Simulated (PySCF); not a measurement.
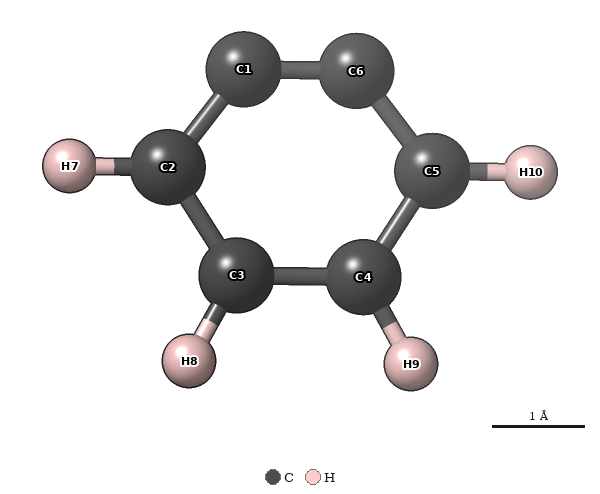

The structure (ball-and-stick view, seen on its broad side; atoms are numbered from 1 in the order of the input).

**What a change does: excited-state calculation on C$_{6}$H$_{4}$**

System: C$_{6}$H$_{4}$.
Method of run A: TDDFT CAM-B3LYP/def2-TZVPD, vertical, gas phase, core orbitals frozen in the response (PySCF 2.14.0).

The geometry comes from this level: PBE0-D3(BJ)/def2-TZVP. Text and figures count atoms from 1; the logs count them from 0 in places.

### Input file, run A
```
{"job": {"kind": "uv", "xc": "CAM-B3LYP", "basis": "def2-TZVPD", "nstates": 12, "ntriplets": 4}, "charge": 0, "multiplicity": 1}
C     -0.899363     0.458289     0.870527
C     -1.248028    -0.714570     0.243865
C     -0.232897    -1.101870    -0.645886
C      0.937334    -0.359304    -0.822879
C      1.191365     0.832788    -0.125331
C      0.139872     1.117508     0.713172
H     -2.154103    -1.290195     0.380494
H     -0.365154    -2.014807    -1.217662
H      1.681805    -0.716054    -1.527397
H      2.098098     1.407066    -0.263303
```

The first line tells a small driver script what to run in PySCF; the rest is the geometry in Å.

Hardware: 4 threads of AMD EPYC (Zen 3), 189 GiB of memory available, shared host.

### Output (run A)
```
coarse grid: 9000 points
cycle   1  E = -230.8385879299  dE =  1.324e+00  |g| = 2.957e-01  |ddm| = 3.801e+00
cycle   2  E = -230.8511453421  dE = -1.256e-02  |g| = 2.137e-01  |ddm| = 8.852e-01
cycle   3  E = -230.8625327657  dE = -1.139e-02  |g| = 3.991e-02  |ddm| = 4.266e-01
cycle   4  E = -230.8629253198  dE = -3.926e-04  |g| = 1.774e-02  |ddm| = 7.053e-02
cycle   5  E = -230.8630046988  dE = -7.938e-05  |g| = 3.223e-03  |ddm| = 2.503e-02
cycle   6  E = -230.8630079249  dE = -3.226e-06  |g| = 1.445e-03  |ddm| = 6.944e-03
final grid: 88736 points
cycle   7  E = -230.8570967364  dE = -2.335e-05  |g| = 3.743e-03  |ddm| = 1.448e-01
cycle   8  E = -230.8570960053  dE =  7.311e-07  |g| = 4.077e-03  |ddm| = 1.178e-02
cycle   9  E = -230.8571001550  dE = -4.150e-06  |g| = 5.413e-04  |ddm| = 5.679e-03
cycle  10  E = -230.8571002240  dE = -6.899e-08  |g| = 2.204e-04  |ddm| = 1.072e-03
cycle  11  E = -230.8571002338  dE = -9.840e-09  |g| = 1.106e-04  |ddm| = 4.018e-04
cycle  12  E = -230.8571002368  dE = -3.003e-09  |g| = 2.641e-05  |ddm| = 1.368e-04
cycle  13  E = -230.8571002370  dE = -1.865e-10  |g| = 2.386e-06  |ddm| = 4.308e-05
converged SCF energy = -230.8571002370

Static polarisability (au): isotropic 65.771, principal 41.138 72.344 83.830

Singlet excitations
state   eV       nm        f      main configurations
  1   3.9341    315.2   0.00000   H->L 0.95
  2   4.1724    297.2   0.00155   H-1->L 0.99
  3   4.7253    262.4   0.03569   H-2->L 0.87, H->L+3 0.10
  4   5.2509    236.1   0.00307   H-2->L+1 0.99
  5   5.6574    219.2   0.02065   H->L+1 0.77, H-1->L+3 0.21
  6   6.2446    198.5   0.00000   H-2->L+3 0.96
  7   6.3469    195.3   0.09268   H-1->L+1 0.80, H->L+3 0.17
  8   7.1080    174.4   0.01202   H->L+2 0.95
  9   7.1525    173.3   0.00000   H-1->L+2 0.95
 10   7.1711    172.9   0.22075   H-1->L+3 0.67, H->L+1 0.16, H-4->L 0.13
 11   7.3570    168.5   0.06290   H-2->L+2 0.82, H-2->L+5 0.14
 12   7.4934    165.5   0.36650   H->L+3 0.52, H-3->L 0.19, H-1->L+1 0.11

Triplet excitations (Tamm-Dancoff, eV): 2.1572 3.4459 3.9443 4.1615
```

For run B the input was changed thus:
```diff
-"xc": "CAM-B3LYP"
+"xc": "PBE0"
```

How does run B compare with run A?

The total energies belong to different methods, so their difference says nothing on which is more stable or more accurate. The HOMO goes from −8.93 to −7.65 eV. The LUMO goes from −0.88 to −2.02 eV. The dipole moment goes from 1.65 to 1.69 D. The strongest computed line goes from 7.49 to 7.32 eV (the strongest in each run, whichever transition that is). The functional changes from CAM-B3LYP to PBE0. The number of SCF iterations is the same. On the same kind of shared host run B took about 0.7 times as long.

### Output (run B)
```
coarse grid: 9000 points
cycle   1  E = -230.6924994953  dE =  1.149e+00  |g| = 3.528e-01  |ddm| = 3.866e+00
cycle   2  E = -230.6895402416  dE =  2.959e-03  |g| = 3.607e-01  |ddm| = 1.203e+00
cycle   3  E = -230.7236829328  dE = -3.414e-02  |g| = 3.257e-02  |ddm| = 6.459e-01
cycle   4  E = -230.7238892866  dE = -2.064e-04  |g| = 1.646e-02  |ddm| = 7.023e-02
cycle   5  E = -230.7239513180  dE = -6.203e-05  |g| = 5.022e-03  |ddm| = 2.228e-02
cycle   6  E = -230.7239567556  dE = -5.438e-06  |g| = 1.837e-03  |ddm| = 6.788e-03
final grid: 88736 points
cycle   7  E = -230.7099586331  dE = -3.733e-05  |g| = 7.406e-03  |ddm| = 2.433e-01
cycle   8  E = -230.7099335002  dE =  2.513e-05  |g| = 1.209e-02  |ddm| = 2.498e-02
cycle   9  E = -230.7099699051  dE = -3.640e-05  |g| = 3.333e-03  |ddm| = 1.327e-02
cycle  10  E = -230.7099727844  dE = -2.879e-06  |g| = 7.802e-04  |ddm| = 3.387e-03
cycle  11  E = -230.7099729298  dE = -1.454e-07  |g| = 2.959e-04  |ddm| = 1.048e-03
cycle  12  E = -230.7099729552  dE = -2.540e-08  |g| = 2.966e-05  |ddm| = 4.190e-04
cycle  13  E = -230.7099729554  dE = -1.922e-10  |g| = 4.032e-06  |ddm| = 6.634e-05
converged SCF energy = -230.7099729554

Static polarisability (au): isotropic 65.831, principal 40.817 72.876 83.799

Singlet excitations
state   eV       nm        f      main configurations
  1   3.9283    315.6   0.00000   H-1->L 0.98
  2   4.0785    304.0   0.00147   H-2->L 1.00
  3   4.7497    261.0   0.03390   H->L 0.88, H-1->L+2 0.09
  4   5.1098    242.6   0.00313   H->L+1 1.00
  5   5.6529    219.3   0.01826   H-1->L+1 0.78, H-2->L+2 0.21
  6   6.0749    204.1   0.00000   H->L+2 0.98
  7   6.3512    195.2   0.08608   H-2->L+1 0.79, H-1->L+2 0.18
  8   7.0102    176.9   0.00836   H-1->L+3 0.99
  9   7.0344    176.3   0.05084   H-2->L+2 0.50, H->L+3 0.21, H-5->L 0.17
 10   7.0661    175.5   0.00000   H-2->L+3 0.99
 11   7.1003    174.6   0.13629   H->L+3 0.75, H-2->L+2 0.12
 12   7.3234    169.3   0.19702   H-3->L 0.45, H-1->L+2 0.36, H-2->L+1 0.08

Triplet excitations (Tamm-Dancoff, eV): 2.1432 3.4068 3.8128 4.1446
```

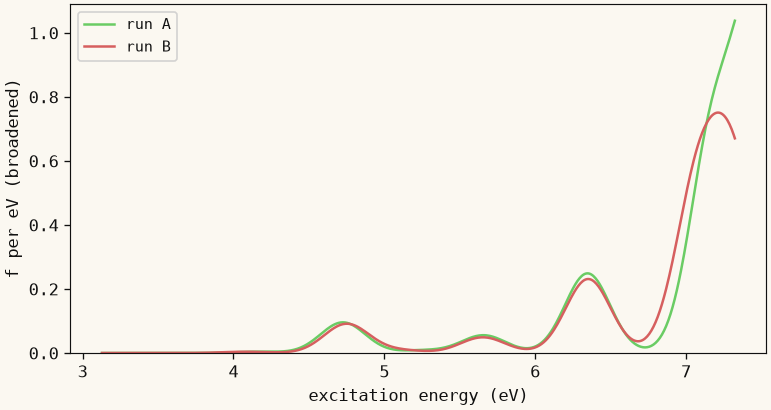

Absorption of the two runs from their computed states, each broadened by a Gaussian of 0.35 eV full width; the range ends where the shorter list of states ends.

### The two runs side by side

```tsv
quantity	run A	run B
outcome	converged	converged
total energy (hartree)	−230.857100	−230.709973
HOMO (eV)	−8.93	−7.65
LUMO (eV)	−0.88	−2.02
dipole moment (D)	1.65	1.69
lowest excitation (eV)	3.93	3.93
SCF iterations	13	13
strongest computed line (eV)	7.49	7.32
basis functions	258	258
wall time (shared host)	2.1 min	86 s
```
